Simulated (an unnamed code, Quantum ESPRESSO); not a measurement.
# Work function of Al(100), 5 layers, one monolayer of Ni on bridge sites, part 2 of 6

How much energy does it take to lift an electron out of Al(100), 5 layers, one monolayer of Ni on bridge sites, and how far do the settings matter?

Quantum ESPRESSO 7.5; plane-wave DFT, PBE, GBRV ultrasoft pseudopotentials; geometry and cross-check by the unnamed code with PAW datasets.

So far. Step 2 (Relaxation with the unnamed code): The relaxation lowers the energy by 12 meV an atom. Held were the atoms numbered 1, 2 and 3; the forces quoted are those on the free ones.

## Step 3: Ground state

The two faces differ, so the slab has a dipole. tefield with eamp = 0 and dipfield cancel the false field of the periodic images; the ramp (emaxpos, eopreg) must lie in the vacuum. pw.x drops all symmetry for this, which costs k-points.

Level of this step: plane-wave DFT, PBE, GBRV ultrasoft pseudopotentials (Quantum ESPRESSO 7.5).

Contents of scf.in:

```
&control
  prefix = 'scf'
  outdir = './out'
  pseudo_dir = './pseudo'
  calculation = 'scf'
  tprnfor = .true.
  tefield = .true.
  dipfield = .true.
/
&system
  ibrav = 0
  nat = 6
  ntyp = 2
  ecutwfc = 40
  ecutrho = 200
  occupations = 'smearing'
  smearing = 'mv'
  degauss = 0.02
  edir = 3
  emaxpos = 0.97
  eopreg = 0.04
  eamp = 0.0
/
&electrons
  conv_thr = 1e-07
  mixing_beta = 0.4
  electron_maxstep = 120
  mixing_mode = 'local-TF'
/
ATOMIC_SPECIES
  Al  26.9815  al_pbe_v1.uspp.F.UPF
  Ni  58.6934  ni_pbe_v1.4.uspp.F.UPF
CELL_PARAMETERS angstrom
  2.86378246380000 0.00000000000000 0.00000000000000
  0.00000000000000 2.86378246380000 0.00000000000000
  0.00000000000000 0.00000000000000 27.10000000000000
ATOMIC_POSITIONS crystal
  Al  0.000000000000 0.000000000000 0.306273062700
  Al  0.500000000000 0.500000000000 0.380996310000
  Al  0.000000000000 0.000000000000 0.455719557200
  Al  0.500000000000 0.500000000000 0.530895068307
  Al  0.000000000000 0.000000000000 0.605842670814
  Ni  0.500000000000 0.000000000000 0.673384482365
K_POINTS automatic
  8 8 1 0 0 0
```

The run is started by

```sh
> OMP_NUM_THREADS=1 mpirun -n 4 pw.x -nk 4 -in scf.in > scf.out
```

What it wrote:

```text
Program PWSCF v.7.5 starts
[citation notice left out]

     Parallel version (MPI & OpenMP), running on       4 processor cores
     Number of MPI processes:                 4
     Threads/MPI process:                     1

     MPI processes distributed on     1 nodes
[...]
Current dimensions of program PWSCF are:
     Max number of different atomic species (ntypx) = 10
     Max number of k-points (npk) =  40000
     Max angular momentum in pseudopotentials (lmaxx) =  4
     Presently no symmetry can be used with electric field

     K-points division:     npool     =       4
     Subspace diagonalization in iterative solution of the eigenvalue problem:
     a serial algorithm will be used

     G-vector sticks info
     --------------------
     sticks:   dense  smooth     PW     G-vecs:    dense   smooth      PW
     Sum         473     373    121                71623    51267    9245

     Using Slab Decomposition

     bravais-lattice index     =            0
     lattice parameter (alat)  =       5.4118  a.u.
     unit-cell volume          =    1499.8435 (a.u.)^3
     number of atoms/cell      =            6
     number of atomic types    =            2
     number of electrons       =        33.00
     number of Kohn-Sham states=           21
     kinetic-energy cutoff     =      40.0000  Ry
     charge density cutoff     =     200.0000  Ry
     scf convergence threshold =      1.0E-07
     mixing beta               =       0.4000
     number of iterations used =            8  local-TF  mixing
     Exchange-correlation=  SLA  PW   PBX  PBC
                           (   1   4   3   4   0   0   0)

     celldm(1)=   5.411765  celldm(2)=   0.000000  celldm(3)=   0.000000
     celldm(4)=   0.000000  celldm(5)=   0.000000  celldm(6)=   0.000000

     crystal axes: (cart. coord. in units of alat)
               a(1) = (   1.000000   0.000000   0.000000 )
               a(2) = (   0.000000   1.000000   0.000000 )
               a(3) = (   0.000000   0.000000   9.463009 )

     reciprocal axes: (cart. coord. in units 2 pi/alat)
               b(1) = (  1.000000  0.000000  0.000000 )
               b(2) = (  0.000000  1.000000  0.000000 )
               b(3) = (  0.000000  0.000000  0.105675 )

     PseudoPot. # 1 for Al read from file:
     ./pseudo/al_pbe_v1.uspp.F.UPF
     Pseudo is Ultrasoft + core correction, Zval =  3.0
     Generated by new atomic code, or converted to UPF format
     Using radial grid of  893 points,  3 beta functions with:
                l(1) =   0
                l(2) =   1
                l(3) =   2
     Q(r) pseudized with  8 coefficients,  rinner =    0.900   0.900   0.900
                                                       0.900   0.900

     PseudoPot. # 2 for Ni read from file:
     ./pseudo/ni_pbe_v1.4.uspp.F.UPF
     Pseudo is Ultrasoft + core correction, Zval = 18.0
     Generated by new atomic code, or converted to UPF format
     Using radial grid of  865 points,  6 beta functions with:
                l(1) =   0
                l(2) =   0
                l(3) =   1
                l(4) =   1
                l(5) =   2
                l(6) =   2
     Q(r) pseudized with 10 coefficients,  rinner =    0.980   0.980   0.980
                                                       0.980   0.980

     atomic species   valence    mass     pseudopotential
     Al                3.00    26.98150     Al( 1.00)
     Ni               18.00    58.69340     Ni( 1.00)

     No symmetry found

   Cartesian axes

     site n.     atom                  positions (alat units)
         1        Al     tau(   1) = (   0.0000000   0.0000000   2.8982648  )
         2        Al     tau(   2) = (   0.5000000   0.5000000   3.6053716  )
         3        Al     tau(   3) = (   0.0000000   0.0000000   4.3124784  )
         4        Al     tau(   4) = (   0.5000000   0.5000000   5.0238650  )
         5        Al     tau(   5) = (   0.0000000   0.0000000   5.7330948  )
         6        Ni     tau(   6) = (   0.5000000   0.0000000   6.3722436  )

     number of k points=    34  Marzari-Vanderbilt smearing, width (Ry)=  0.0200
                       cart. coord. in units 2pi/alat
        k(    1) = (   0.0000000   0.0000000   0.0000000), wk =   0.0312500
        k(    2) = (   0.0000000   0.1250000   0.0000000), wk =   0.0625000
        k(    3) = (   0.0000000   0.2500000   0.0000000), wk =   0.0625000
        k(    4) = (   0.0000000   0.3750000   0.0000000), wk =   0.0625000
        k(    5) = (   0.0000000  -0.5000000   0.0000000), wk =   0.0312500
        k(    6) = (   0.1250000   0.0000000   0.0000000), wk =   0.0625000
        k(    7) = (   0.1250000   0.1250000   0.0000000), wk =   0.0625000
        k(    8) = (   0.1250000   0.2500000   0.0000000), wk =   0.0625000
        k(    9) = (   0.1250000   0.3750000   0.0000000), wk =   0.0625000
        k(   10) = (   0.1250000  -0.5000000   0.0000000), wk =   0.0625000
[...]
k(   34) = (  -0.5000000  -0.5000000   0.0000000), wk =   0.0312500

     Dense  grid:    71623 G-vectors     FFT dimensions: (  25,  25, 240)

     Smooth grid:    51267 G-vectors     FFT dimensions: (  24,  24, 216)

     Check: negative core charge=   -0.000003

     Initial potential from superposition of free atoms

     starting charge      30.9877, renormalised to      33.0000

     negative rho (up, down):  1.013E-03 0.000E+00

     Adding external electric field

     Computed dipole along edir(3) :
        Dipole               10.7007 Ry au,         27.1986 Debye
        Dipole field          0.0897 Ry au,

        Potential amp.       -8.8155 Ry
        Total length         49.1631 bohr

     Starting wfcs are   33 randomized atomic wfcs

     Self-consistent Calculation

     iteration #  1     ecut=    40.00 Ry     beta= 0.40
     Davidson diagonalization with overlap
     c_bands:  1 eigenvalues not converged
     ethr =  1.00E-02,  avg # of iterations = 19.1

     negative rho (up, down):  6.669E-01 0.000E+00

     Adding external electric field

     Computed dipole along edir(3) :
        Dipole              -13.9520 Ry au,        -35.4623 Debye
        Dipole field         -0.1169 Ry au,

        Potential amp.       11.4939 Ry
        Total length         49.1631 bohr

[...]
negative rho (up, down):  8.393E-01 0.000E+00

[...]
Dipole                8.8348 Ry au,         22.4558 Debye
[...]
total energy              =    -397.63827526 Ry
     estimated scf accuracy    <     528.74270125 Ry

[... 61 further iterations ...]
     iteration # 74     ecut=    40.00 Ry     beta= 0.40
[...]
negative rho (up, down):  7.532E-04 0.000E+00

[...]
Dipole                0.0004 Ry au,          0.0010 Debye
[...]
total energy              =    -376.69291799 Ry
     estimated scf accuracy    <       0.00001546 Ry

     iteration # 75     ecut=    40.00 Ry     beta= 0.40
[...]
negative rho (up, down):  5.156E-04 0.000E+00

[...]
Dipole                0.0008 Ry au,          0.0020 Debye
[...]
total energy              =    -376.69291791 Ry
     estimated scf accuracy    <       0.00001738 Ry

     iteration # 76     ecut=    40.00 Ry     beta= 0.40
[...]
negative rho (up, down):  4.881E-04 0.000E+00

[...]
Dipole                0.0009 Ry au,          0.0024 Debye
[...]
total energy              =    -376.69291793 Ry
     estimated scf accuracy    <       0.00002211 Ry

     iteration # 77     ecut=    40.00 Ry     beta= 0.40
[...]
negative rho (up, down):  4.881E-04 0.000E+00

[...]
Dipole                0.0009 Ry au,          0.0024 Debye
[...]
total energy              =    -376.69291800 Ry
     estimated scf accuracy    <       0.00000578 Ry

     iteration # 78     ecut=    40.00 Ry     beta= 0.40
[...]
negative rho (up, down):  4.701E-04 0.000E+00

[...]
Dipole                0.0012 Ry au,          0.0029 Debye
[...]
total energy              =    -376.69291793 Ry
     estimated scf accuracy    <       0.00000636 Ry

     iteration # 79     ecut=    40.00 Ry     beta= 0.40
[...]
negative rho (up, down):  4.292E-04 0.000E+00

[...]
Dipole                0.0013 Ry au,          0.0032 Debye
[...]
total energy              =    -376.69291794 Ry
     estimated scf accuracy    <       0.00000174 Ry

     iteration # 80     ecut=    40.00 Ry     beta= 0.40
[...]
negative rho (up, down):  4.175E-04 0.000E+00

[...]
Dipole                0.0014 Ry au,          0.0036 Debye
[...]
total energy              =    -376.69291799 Ry
     estimated scf accuracy    <       0.00000018 Ry

     iteration # 81     ecut=    40.00 Ry     beta= 0.40
[...]
negative rho (up, down):  4.205E-04 0.000E+00

[...]
Dipole                0.0015 Ry au,          0.0038 Debye
[...]
total energy              =    -376.69291799 Ry
     estimated scf accuracy    <       0.00000031 Ry

     iteration # 82     ecut=    40.00 Ry     beta= 0.40
[...]
negative rho (up, down):  4.239E-04 0.000E+00

[...]
Dipole                0.0016 Ry au,          0.0041 Debye
[...]
total energy              =    -376.69291798 Ry
     estimated scf accuracy    <       0.00000011 Ry

     iteration # 83     ecut=    40.00 Ry     beta= 0.40
[...]
negative rho (up, down):  4.193E-04 0.000E+00

[...]
Dipole                0.0020 Ry au,          0.0050 Debye
[...]
End of self-consistent calculation

          k = 0.0000 0.0000 0.0000 (  6479 PWs)   bands (ev):

  -100.9910 -61.5514 -61.3709 -61.3083  -9.4584  -8.6247  -7.2156  -5.4590
    -3.5164  -1.6585  -0.3401  -0.2660   0.4612   0.7182   0.9633   1.1619
     2.7575   4.7325   5.4077   5.5921   6.8329

          k = 0.0000 0.1250 0.0000 (  6455 PWs)   bands (ev):

  -100.9908 -61.5511 -61.3707 -61.3116  -9.1770  -8.3451  -6.9392  -5.1860
    -3.2454  -1.4063  -0.2172  -0.1927   0.4586   0.4738   1.0981   1.3226
     3.0043   3.7653   4.4796   5.0458   5.6941

          k = 0.0000 0.2500 0.0000 (  6429 PWs)   bands (ev):

  -100.9902 -61.5505 -61.3700 -61.3195  -8.3357  -7.5100  -6.1152  -4.3774
    -2.4616  -0.7637  -0.1757   0.0829   0.2492   0.4391   0.5050   0.9493
     1.3098   2.0868   2.7009   3.9209   4.5390

          k = 0.0000 0.3750 0.0000 (  6409 PWs)   bands (ev):

  -100.9897 -61.5499 -61.3695 -61.3273  -6.9438  -6.1309  -4.7643  -3.0860
    -2.5771  -1.8812  -1.3225  -0.6346  -0.2477   0.3441   0.5368   0.6174
     0.8063   1.1214   1.8997   3.3590   3.8299

          k = 0.0000-0.5000 0.0000 (  6386 PWs)   bands (ev):

  -100.9895 -61.5495 -61.3692 -61.3306  -5.0510  -4.9874  -4.3422  -4.1099
    -3.0510  -2.7943  -1.6261  -1.0154  -0.4239   0.2530   0.4494   0.5510
     0.7480   1.5186   1.8231   2.8851   3.1689

          k = 0.1250 0.0000 0.0000 (  6455 PWs)   bands (ev):

  -100.9908 -61.5511 -61.3744 -61.3080  -9.1770  -8.3449  -6.9385  -5.1836
    -3.2349  -1.3906  -0.2834  -0.1748   0.2310   0.7312   1.0920   1.2895
     3.0466   3.7417   4.5448   5.0061   5.6935

[...]
the Fermi energy is     1.3049 ev

!    total energy              =    -376.69291799 Ry
     estimated scf accuracy    <          4.9E-09 Ry
     smearing contrib. (-TS)   =       0.00400122 Ry
     internal energy E=F+TS    =    -376.69691920 Ry

     The total energy is F=E-TS. E is the sum of the following terms:
     one-electron contribution =   -1737.47092021 Ry
     hartree contribution      =     873.90532765 Ry
     xc contribution           =     -56.82652038 Ry
     ewald contribution        =     543.69519371 Ry
     electric field correction =       0.00000003 Ry

     convergence has been achieved in  83 iterations

     negative rho (up, down):  4.193E-04 0.000E+00

     Forces acting on atoms (cartesian axes, Ry/au):

     atom    1 type  1   force =     0.00000010   -0.00000016   -0.00576474
     atom    2 type  1   force =     0.00000009   -0.00000014    0.00994971
     atom    3 type  1   force =     0.00000008   -0.00000014   -0.00338023
     atom    4 type  1   force =     0.00000008   -0.00000015   -0.00138817
     atom    5 type  1   force =     0.00000007   -0.00000015    0.00284055
     atom    6 type  2   force =    -0.00000042    0.00000073   -0.00225712

     Total force =     0.012599     Total SCF correction =     0.000129

[...]
=------------------------------------------------------------------------------=
   JOB DONE.
=------------------------------------------------------------------------------=
[key lines of the parts left out:]
Dipole field          0.0000 Ry au,
```

This step gave:

| Item | Value |
| --- | --- |
| free energy | -5125.1682 eV |
| Fermi energy | 1.305 eV |
| dipole along the normal | 0.001041 e·Å |

The run needed 83 iterations to bring the estimated error under 1e-07 Ry; the largest force on any atom, held or free, is 0.26 eV/Å.

## Step 4: Electrostatic potential

plot_num = 11 writes the bare and Hartree potential. It leaves out exchange and correlation, which fade slowly, so it flattens close to the surface.

Contents of pot.in:

```
&inputpp
  prefix = 'scf'
  outdir = './out'
  filplot = 'pot.dat'
  plot_num = 11
/
```

The run is started by

```sh
> OMP_NUM_THREADS=1 mpirun -n 4 pp.x -in pot.in > pot.out
```

What it wrote:

```text
[banner, memory and clock lines left out]
Program POST-PROC v.7.5 starts

          URL

     ./out/scf.save/

     IMPORTANT: XC functional enforced from input :
     Exchange-correlation= PBE
                           (   1   4   3   4   0   0   0)
     Any further DFT definition will be discarded
     Please, verify this is what you really want

     Check: negative core charge=   -0.000003

     negative rho (up, down):  4.193E-04 0.000E+00

     Adding external electric field

     Computed dipole along edir(3) :
        Dipole                0.0020 Ry au,          0.0050 Debye
        Dipole field          0.0000 Ry au,

        Potential amp.       -0.0016 Ry
        Total length         49.1631 bohr

     Calling punch_plot, plot_num =  11

     Adding external electric field

     Computed dipole along edir(3) :
        Dipole                0.0020 Ry au,          0.0050 Debye
        Dipole field          0.0000 Ry au,

        Potential amp.       -0.0016 Ry
        Total length         49.1631 bohr

     Writing data to file  pot.dat
     Message from routine chdens:
     namelist plot not found or invalid, exiting
```

This step gave:

- work function of the upper face: 4.309 eV
- slope of the potential above: 1.95e-4 eV/Å
- upper vacuum line continued to the top atoms, over the Fermi level: 4.308 eV
- work function of the lower face: 4.332 eV
- slope of the potential below: -1.34e-4 eV/Å
- lower vacuum line continued to the bottom atoms, over the Fermi level: 4.331 eV

The potential energy, planar mean oscillates, so the rows of the table below give means over windows of 2.03 Å about each position, cut where the curve ends. Its maxima inside the range that stand out by 2 % of the span (Å: eV): 9.3: -2.07, 11.3: -1.92, 13.3: -1.88, 15.4: -1.96, 17.4: -0.917. Its minima: 8.4: -11.7, 10.3: -11.9, 12.3: -11.8, 14.3: -12.0, 16.4: -11.8, 18.3: -14.7.

Electrostatic potential energy of an electron, with the sawtooth; zero at the Fermi level. Potential energy, planar mean against z; means over each step:

```tsv
z (Å)	potential energy, planar mean (eV)
1.01	4.33
3.04	4.33
5.08	4.30
7.11	-0.0868
9.14	-6.74
11.17	-6.69
13.20	-6.64
15.23	-6.73
17.26	-7.20
19.29	-0.816
21.32	4.27
23.35	4.31
25.38	4.31
```

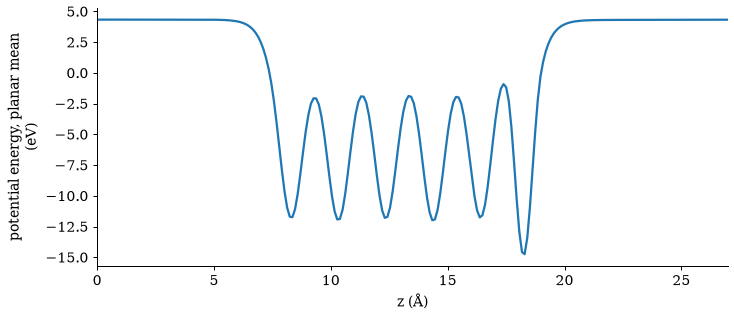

Potential energy, planar mean, plotted against z.

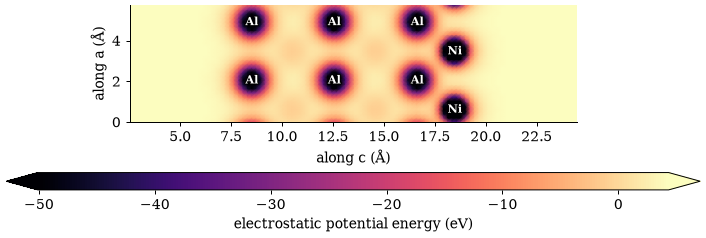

Electrostatic potential energy in the ca plane at fractional y = 0.000, with atoms of Al and Ni within 0.2 Å of it. With pseudopotentials it is smooth inside the atoms' cores, unlike the true potential. The map starts off the cell's origin, so that atoms lie inside it. The far vacuum is left out of the map.

The vacuum is flat to 0.2 meV/Å, so its level is well defined. Inside the slab the curve depends on the local part of the pseudopotentials; only the vacuum level has a meaning of its own.

## Step 5: Planar and running averages

A running mean over one period damps the atomic wiggles and leaves the mean of this pseudopotential's potential.

Contents of avg.in:

```
1
pot.dat
1.0
535
3
3.8266954024
```

The run is started by

```sh
> OMP_NUM_THREADS=1 average.x < avg.in > avg.out
```

What it wrote:

```text
[banner, memory and clock lines left out]
Program AVERAGE v.7.5 starts

          URL

     Reading header from file  pot.dat
     Reading data from file  pot.dat
     Output written to file avg.dat

[...]
```

This step gave:

| Property | Result |
| --- | --- |
| average.x's running mean inside the slab, on the run's own zero | -5.368 eV |
| mean potential by an exact Fourier window inside the slab, on the run's own zero | -5.366 eV |

The potential energy (planar mean) oscillates, so the rows of the table below give means over windows of 2.03 Å about each position, cut where the curve ends. Its maxima inside the range that stand out by 2 % of the span (Å: eV): 9.3: -2.05, 11.3: -1.87, 13.4: -1.86, 15.4: -1.92, 17.4: -0.925. Its minima: 8.3: -11.7, 10.3: -11.9, 12.4: -11.8, 14.4: -12.0, 16.4: -11.8, 18.2: -14.9.

Electrostatic potential energy of an electron, with the sawtooth; zero at the Fermi level; window 2.0250 Å. The potential energy by z; means over each step:

```tsv
z (Å)	planar mean (eV)	running mean (eV)
1.01	4.33	4.33
3.04	4.33	4.33
5.08	4.30	4.24
7.11	-0.0873	-0.531
9.14	-6.73	-6.65
11.17	-6.68	-6.68
13.20	-6.64	-6.65
15.23	-6.73	-6.69
17.26	-7.20	-6.71
19.29	-0.815	-0.891
21.32	4.27	4.23
23.35	4.31	4.31
25.38	4.31	4.31
```

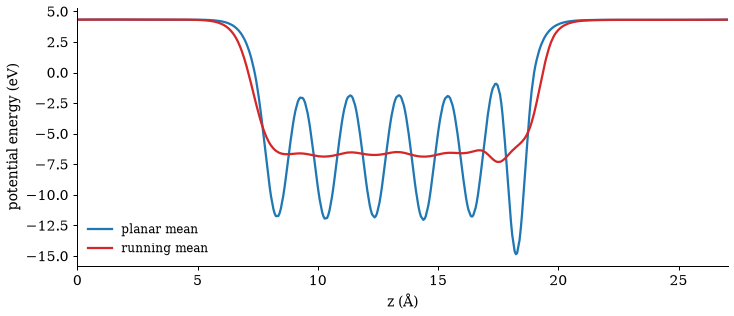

Potential energy against z.

Where the running mean is not flat inside, average.x's window, rounded to the grid, doesn't match the spacings there.

[end of part 2 of 6]

[Logs are printed without paths, hosts, clocks, repeated set-up lines and the standing remarks that a program may print on its own settings, such as how far it seeks lower states.]

[Hosts, paths, dates, database ids (printed as entryN), source tags and the programs' standing remarks are cut or masked in the printed files.]

[Maps of the electrostatic potential energy from the unnamed code leave out the sawtooth potential of an applied field or a dipole correction, so their vacuum need not be flat; planar profiles and work functions include it.]
